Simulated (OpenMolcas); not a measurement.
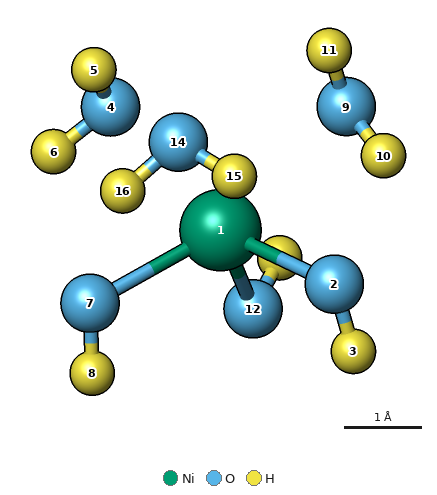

The structure (ball-and-stick view, seen at a tilt; atoms are numbered from 1 in the order of the input). Sticks mark near contacts. Bond lengths as drawn: H–O 0.96 to 0.98 Å and Ni–O 2.02 to 2.07 Å.

## Single-point calculation of NiH$_{9}$O$_{6}$ (charge −1) (part 1 of 2)

System: NiH$_{9}$O$_{6}$, charge −1, multiplicity 3.
Method: NEVPT2/ANO-RCC-VDZP, DKH2 (OpenMolcas 26.06).

The geometry comes from this level: GFN2-xTB.

**Output**
```
--- Start Module: gateway ---

                                              &GATEWAY

                       available to each process: 1.9 GB of memory, 1 thread

++    Symmetry information:
      ---------------------

                    Character Table for C1

                             E
                    a        1  x, y, xy, Rz, z, xz, Ry, yz, Rx, I
--

++    Basis set information:
      ----------------------

      Basis set label: NI.ANO-RCC...5S4P2D1F.

      Electronic valence basis set:
      ------------------
      Associated Effective Charge  28.000000 au
      Associated Actual Charge     28.000000 au
      Nuclear Model: Point charge

      Shell  nPrim  nBasis  Cartesian Spherical Contaminant
         s      21       5        X
         p      15       4        X
         d      10       2                 X
         f       6       1                 X

      Basis set label: O.ANO-RCC...3S2P1D.

      Electronic valence basis set:
      ------------------
      Associated Effective Charge   8.000000 au
      Associated Actual Charge      8.000000 au
      Nuclear Model: Point charge

      Shell  nPrim  nBasis  Cartesian Spherical Contaminant
         s      14       3        X
         p       9       2        X
         d       4       1                 X

      Basis set label: H.ANO-RCC...2S1P.

      Electronic valence basis set:
      ------------------
      Associated Effective Charge   1.000000 au
      Associated Actual Charge      1.000000 au
      Nuclear Model: Point charge

      Shell  nPrim  nBasis  Cartesian Spherical Contaminant
         s       8       2        X
         p       4       1        X

      Basis set label: O.ANO-RCC...3S2P1D.

      Electronic valence basis set:
      ------------------
      Associated Effective Charge   8.000000 au
      Associated Actual Charge      8.000000 au
      Nuclear Model: Point charge

      Shell  nPrim  nBasis  Cartesian Spherical Contaminant
         s      14       3        X
         p       9       2        X
         d       4       1                 X

      Basis set label: H.ANO-RCC...2S1P.

      Electronic valence basis set:
      ------------------
      Associated Effective Charge   1.000000 au
      Associated Actual Charge      1.000000 au
      Nuclear Model: Point charge

      Shell  nPrim  nBasis  Cartesian Spherical Contaminant
         s       8       2        X
         p       4       1        X

      Basis set label: O.ANO-RCC...3S2P1D.

      Electronic valence basis set:
      ------------------
      Associated Effective Charge   8.000000 au
      Associated Actual Charge      8.000000 au
      Nuclear Model: Point charge

      Shell  nPrim  nBasis  Cartesian Spherical Contaminant
         s      14       3        X
         p       9       2        X
         d       4       1                 X

      Basis set label: H.ANO-RCC...2S1P.

      Electronic valence basis set:
      ------------------
      Associated Effective Charge   1.000000 au
      Associated Actual Charge      1.000000 au
      Nuclear Model: Point charge

      Shell  nPrim  nBasis  Cartesian Spherical Contaminant
         s       8       2        X
         p       4       1        X

      Basis set label: O.ANO-RCC...3S2P1D.

      Electronic valence basis set:
      ------------------
      Associated Effective Charge   8.000000 au
      Associated Actual Charge      8.000000 au
      Nuclear Model: Point charge

      Shell  nPrim  nBasis  Cartesian Spherical Contaminant
         s      14       3        X
         p       9       2        X
         d       4       1                 X

      Basis set label: H.ANO-RCC...2S1P.

      Electronic valence basis set:
      ------------------
      Associated Effective Charge   1.000000 au
      Associated Actual Charge      1.000000 au
      Nuclear Model: Point charge

      Shell  nPrim  nBasis  Cartesian Spherical Contaminant
         s       8       2        X
         p       4       1        X

      Basis set label: O.ANO-RCC...3S2P1D.

      Electronic valence basis set:
      ------------------
      Associated Effective Charge   8.000000 au
      Associated Actual Charge      8.000000 au
      Nuclear Model: Point charge

      Shell  nPrim  nBasis  Cartesian Spherical Contaminant
         s      14       3        X
         p       9       2        X
         d       4       1                 X

      Basis set label: H.ANO-RCC...2S1P.

      Electronic valence basis set:
      ------------------
      Associated Effective Charge   1.000000 au
      Associated Actual Charge      1.000000 au
      Nuclear Model: Point charge

      Shell  nPrim  nBasis  Cartesian Spherical Contaminant
         s       8       2        X
         p       4       1        X

      Basis set label: O.ANO-RCC...3S2P1D.

      Electronic valence basis set:
      ------------------
      Associated Effective Charge   8.000000 au
      Associated Actual Charge      8.000000 au
      Nuclear Model: Point charge

      Shell  nPrim  nBasis  Cartesian Spherical Contaminant
         s      14       3        X
         p       9       2        X
         d       4       1                 X

      Basis set label: H.ANO-RCC...2S1P.

      Electronic valence basis set:
      ------------------
      Associated Effective Charge   1.000000 au
      Associated Actual Charge      1.000000 au
      Nuclear Model: Point charge

      Shell  nPrim  nBasis  Cartesian Spherical Contaminant
         s       8       2        X
         p       4       1        X
--

++    Molecular structure info:
      -------------------------

                    ************************************************
                    **** Cartesian Coordinates / bohr, angstrom ****
                    ************************************************

     Center  Label                x              y              z                     x              y              z
        1      NI1              0.258590       0.751336       0.229299              0.136840       0.397590       0.121340
        2      O2              -0.845615      -0.075022       3.893157             -0.447480      -0.039700       2.060170
        3      H3              -0.296404       1.257065       4.991371             -0.156850       0.665210       2.641320
        4      O4               0.369819       0.128842      -4.115918              0.195700       0.068180      -2.178050
        5      H5               0.353738      -1.695406      -4.206341              0.187190      -0.897170      -2.225900
        6      H6               2.104399       0.636422      -4.370672              1.113600       0.336780      -2.312860
        7      O7               4.049929      -0.023508       0.089573              2.143130      -0.012440       0.047400
        8      H8               4.970981       1.249033       0.991917              2.630530       0.660960       0.524900
        9      O9              -4.090520       0.308025      -0.164879             -2.164610       0.163000      -0.087250
       10      H10             -3.950189       0.179524       1.668212             -2.090350       0.095000       0.882780
       11      H11             -4.434431      -1.376798      -0.773370             -2.346600      -0.728570      -0.409250
       12      O12              0.351489       4.563934       0.401642              0.186000       2.415130       0.212540
       13      H13             -1.079430       5.080774      -0.596435             -0.571210       2.688630      -0.315620
       14      O14              0.298104      -3.728222       0.061189              0.157750      -1.972890       0.032380
       15      H15             -0.177596      -3.768416       1.826496             -0.093980      -1.994160       0.966540
       16      H16              2.117136      -3.487603       0.074776              1.120340      -1.845560       0.039570

                    *************************************************
                    **** InterNuclear Distances / bohr, angstrom ****
                    *************************************************

     Atom centers         bohr        angstrom
    8 H8        7 O7      1.811608        0.958662
    3 H3        2 O2      1.811674        0.958697
   13 H13      12 O12     1.819564        0.962872
   11 H11       9 O9      1.824052        0.965247
    6 H6        4 O4      1.825186        0.965847
    5 H5        4 O4      1.826558        0.966573
   15 H15      14 O14     1.828719        0.967717
   16 H16      14 O14     1.834927        0.971002
   10 H10       9 O9      1.842940        0.975242
   16 H16      15 H15     2.900547        1.534903
    6 H6        5 H5      2.920486        1.545455
   11 H11      10 H10     2.935635        1.553471
   12 O12       1 NI1     3.817622        2.020198
   10 H10       2 O2      3.827996        2.025688
    7 O7        1 NI1     3.872229        2.049095
    2 O2        1 NI1     3.914842        2.071645
   16 H16       7 O7      3.966845        2.099164
   15 H15       2 O2      4.284682        2.267356
    9 O9        1 NI1     4.389380        2.322760
    4 O4        1 NI1     4.390989        2.323611
   14 O14       1 NI1     4.482885        2.372241
   10 H10       1 NI1     4.484558        2.373126
   13 H13       1 NI1     4.606102        2.437444
   16 H16       1 NI1     4.631055        2.450649
   14 O14       5 H5      4.727288        2.501573
    8 H8        1 NI1     4.799575        2.539826
   15 H15       1 NI1     4.813466        2.547177
    3 H3        1 NI1     4.820903        2.551112
    7 O7        6 H6      4.910639        2.598598
    6 H6        1 NI1     4.957817        2.623564
   16 H16       5 H5      4.964828        2.627274
   10 H10       3 H3      5.055159        2.675075
    5 H5        1 NI1     5.066607        2.681133
    9 O9        2 O2      5.209970        2.756998
   11 H11       1 NI1     5.249643        2.777991
   14 O14       7 O7      5.272750        2.790219
   14 O14      11 H11     5.350007        2.831102
   14 O14       2 O2      5.416451        2.866262
   15 H15      10 H10     5.462942        2.890865
   15 H15      11 H11     5.531707        2.927253
    7 O7        4 O4      5.590400        2.958312
   16 H16       8 H8      5.605471        2.966288
   13 H13       9 O9      5.659685        2.994976
--

            Nuclear Potential Energy            635.82246244 au

--- Stop Module: gateway /rc=_RC_ALL_IS_WELL_ ---
--- Module gateway spent 4 seconds ---

--- Start Module: seward ---

                                              &SEWARD

                       available to each process: 1.9 GB of memory, 1 thread

               SEWARD will generate:
                  Multipole Moment integrals up to order  2
                  Kinetic Energy integrals
                  Nuclear Attraction integrals (point charge)
                  One-Electron Hamiltonian integrals
                  Velocity integrals
                  Relativistic Douglas-Kroll-Hess integrals:
                    - Parametrization         : EXP
                    - DKH order of Hamiltonian: 2
                    - DKH order of Properties : 0
                         - multipole moment operators
                         - electric potential operators
                         - contact operators
                  Orbital angular momentum around (  0.1026   0.3704   0.0952 )
                  Velocity quadrupole around (  0.1026   0.3704   0.0952 )
                  Atomic mean-field integrals
                  RI decomposed two-electron repulsion integrals stored Cholesky style
                   - acCD auxiliary basis
                   - CD Threshold:   1.00E-04

                   Integrals are discarded if absolute value <: 1.00E-14
                   Integral cutoff threshold is set to       <: 1.00E-16

            Nuclear Potential Energy            635.82246244 au

      Basis set specifications :
      Symmetry species         a
      Basis functions          163

--- Stop Module: seward /rc=_RC_ALL_IS_WELL_ ---
--- Module seward spent 13 seconds ---

--- Start Module: rasscf ---

                                              &RASSCF

                       available to each process: 1.9 GB of memory, 1 thread

      Header of the ONEINT file:
      --------------------------

      OrdInt status: non-squared

      Cartesian coordinates in angstrom:
      -----------------------------------------------------
      No.  Label        X            Y            Z
      -----------------------------------------------------
       1   NI1        0.13684000   0.39759000   0.12134000
       2   O2        -0.44748000  -0.03970000   2.06017000
       3   H3        -0.15685000   0.66521000   2.64132000
       4   O4         0.19570000   0.06818000  -2.17805000
       5   H5         0.18719000  -0.89717000  -2.22590000
       6   H6         1.11360000   0.33678000  -2.31286000
       7   O7         2.14313000  -0.01244000   0.04740000
       8   H8         2.63053000   0.66096000   0.52490000
       9   O9        -2.16461000   0.16300000  -0.08725000
      10   H10       -2.09035000   0.09500000   0.88278000
      11   H11       -2.34660000  -0.72857000  -0.40925000
      12   O12        0.18600000   2.41513000   0.21254000
      13   H13       -0.57121000   2.68863000  -0.31562000
      14   O14        0.15775000  -1.97289000   0.03238000
      15   H15       -0.09398000  -1.99416000   0.96654000
      16   H16        1.12034000  -1.84556000   0.03957000
      -----------------------------------------------------
      Nuclear repulsion energy =  635.82246244

++    Wave function specifications:
      -----------------------------

      Number of closed shell electrons          78
      Number of electrons in active shells       8
      Max number of holes in RAS1 space          0
      Max nr of electrons in RAS3 space          0
      Number of inactive orbitals               39
      Number of active orbitals                  5
      Number of secondary orbitals             119
      Spin quantum number                      1.0
      State symmetry                             1
--

++    Orbital specifications:
      -----------------------

      Symmetry species                           1
                                                 a
      Frozen orbitals                            0
      Inactive orbitals                         39
      Active orbitals                            5
      RAS1 orbitals                              0
      RAS2 orbitals                              5
      RAS3 orbitals                              0
      Secondary orbitals                       119
      Deleted orbitals                           0
      Number of basis functions                163
--

++    CI expansion specifications:
      ----------------------------

      Number of CSFs                            10
      Number of determinants                    10
      Number of root(s) required                 1
      Root chosen for geometry opt.              1
      CI root used                               1

      highest root included in the CI            1
      max. size of the explicit Hamiltonian     10
--

++    Optimization specifications:
      ----------------------------

      RASSCF algorithm: LK RI/DF
      Maximum number of macro iterations       200
      Maximum number of SX iterations          100
      Threshold for RASSCF energy            1.000E-08
      Threshold for max MO rotation          1.000E-01
      Threshold for max BLB element          1.000E-04
      Level shift parameter                  5.000E-01
      Make Quasi-Newton update
--

      The MO-coefficients are taken from the file:
      step2.RasOrb
      Title: RASSCF average (pseudo-natural) orbitals

      Total molecular charge   -1.00
```

Timing: the OpenMolcas run behind this (16 atoms in its input) took 64 s (wall time) on one thread of Arm Neoverse V1. The command was `pymolcas step10.inp > step10.log`. The host was shared with other jobs.
